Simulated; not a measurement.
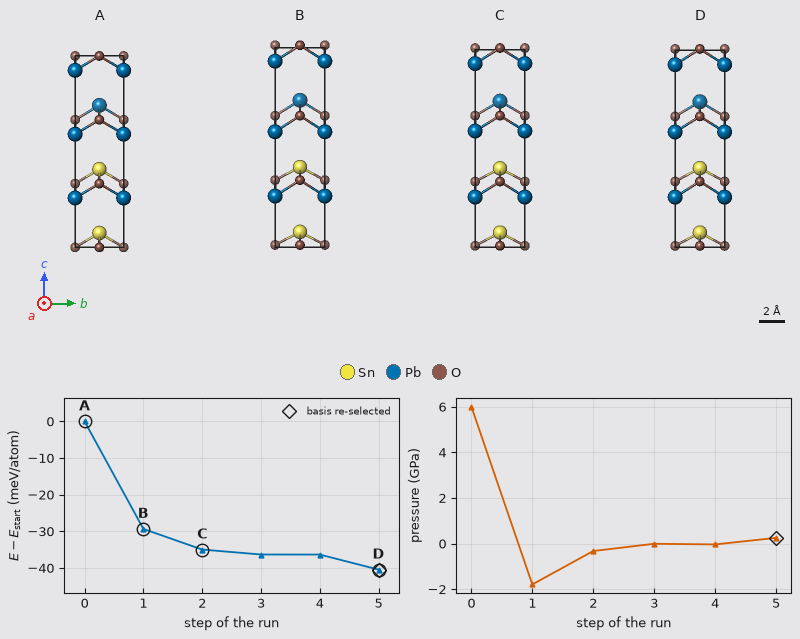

Frames of a relaxation of a crystal of SnPb2O3 (a generated structure, set up in P4mm) (coarse preliminary run), marked on the history of the run. A ball-and-stick model of the cell of the calculation, seen along the a axis.

The calculation used DFT PBE, scalar-relativistic, plane waves, PAW.

Input file:
```yaml
crystal:
  lattice:
    - [3.90250789, 0.0, 0.0]
    - [0.0, 3.90250789, 0.0]
    - [0.0, 0.0, 15.39672495]
  atoms:
    - { symbol: Sn, position: [0.5, 0.5, 0.07532493] }
    - { symbol: Sn, position: [0.5, 0.5, 0.40865826] }
    - { symbol: Pb, position: [0.5, 0.5, 0.74199159] }
    - { symbol: Pb, position: [0.0, 0.0, 0.25800841] }
    - { symbol: Pb, position: [0.0, 0.0, 0.59134174] }
    - { symbol: Pb, position: [0.0, 0.0, 0.92467507] }
    - { symbol: O, position: [0.5, 0.0, 0.0] }
    - { symbol: O, position: [0.5, 0.0, 0.33333333] }
    - { symbol: O, position: [0.5, 0.0, 0.66666667] }
    - { symbol: O, position: [0.0, 0.5, 0.0] }
    - { symbol: O, position: [0.0, 0.5, 0.33333333] }
    - { symbol: O, position: [0.0, 0.5, 0.66666667] }
basis:
  ecutwfc: 420
kpoints:
  mp_grid: { grid: [4, 4, 1] }
hamiltonian:
  xc: pbe
scf:
  occupations: { method: gaussian, width: 0.1 }
  lower_state_search: "off"
output:
  forces: true
  stress: true
  eigenvalues: true
relax:
  adjacent_minimum: "off"
  f_tol: 0.04
  max_steps: 70
  cell: { stress_tol: 0.4 }
```

Run as
```bash
dft run input.yaml --threads 1 --pin off --max-ram 2560MiB --backend cpu --events-out ev --progress --plain --runs-dir out
```

What happens along the run?

Answer. The largest moves relative to the cell, 0.12 Å, are those of O7 and O10. O7 goes along +c. By element the largest moves are O 0.12 Å, Sn 0.10 Å, Pb 0.09 Å. The drawn cell changes as follows: a = b 3.903 → 3.981 Å (+2.0 %), c 15.397 → 15.843 Å (+2.9 %); the volume changes by +7.1 %. Some distances before and after: Pb4–O11 2.270 → 2.356 Å, Pb5–O12 2.270 → 2.353 Å, Pb3–O12 2.270 → 2.315 Å, Sn1–O10 2.270 → 2.262 Å. Among the angles between lasting bonds that change: O8–Sn2–O8 118.5° → 123.3°, Sn1–O10–Sn1 118.5° → 123.3°, O7–Pb6–O7 118.5° → 115.3°. The space group stays P4mm (No. 99). Over 4 accepted moves (5 points after the start) the energy falls by 40.4 meV per atom. Largest force component: 1.6 eV/Å at the start, 0.029 eV/Å at the end. Pressure: 6.01 GPa at the start and 0.26 GPa at the end. The SCF was repeated once at an unchanged geometry on a basis and grid sized afresh for the cell, which shifted the energy by 4.1 meV per atom at most. Energy changes below include the shifts from bases selected anew. From step 0 to 1: Pb5 moves most (0.20 Å), volume +9.7 %, energy −29.3 meV per atom. From step 1 to 2: Pb5 moves most (0.15 Å), volume −0.9 %, energy −5.6 meV per atom. From step 2 to 5: Sn2 moves most (0.05 Å), volume −1.4 %, energy −5.5 meV per atom.

```tsv
step	E − E(0), meV/atom	largest force component, eV/Å	pressure, GPa	volume, Å³/atom	note
0	0.00	1.6330	6.01	19.540	
1	-29.32	0.9790	-1.79	21.426	
2	-34.96	0.1637	-0.32	21.223	
3	-36.31	0.1651	0.00	20.823	
4	-36.32	0.0290	-0.03	20.925	
5	-40.43	0.0294	0.26	20.925	same geometry, new basis
```

The PBE cell relaxation behind this (12 atoms in its input) took 19 s on one thread of AMD EPYC 9R45 (Zen 5), with a peak memory of 0.56 GiB. The host was shared with other jobs. The program was a development build.
